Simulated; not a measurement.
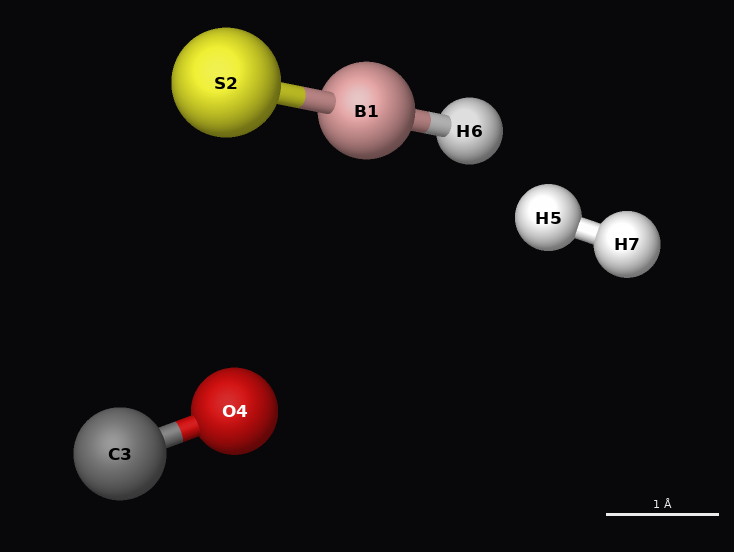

Numbered structure. The geometry was computed by an optimisation with PBE0-D4/def2-TZVP. No frequency run is at hand to confirm it as a minimum.

List the bonds and their lengths.

```json
{"bond": "B1–S2", "length (Å)": "1.599"}
{"bond": "B1–H6", "length (Å)": "1.175"}
{"bond": "C3–O4", "length (Å)": "1.124"}
{"bond": "H5–H7", "length (Å)": "0.747"}
```

Run time: the PBE0-D4/def2-TZVP run behind this (7 atoms in its input) took 94 s of wall time on 2 threads of Arm Neoverse V1. The host was shared, so the time is rough. The program was a development build.
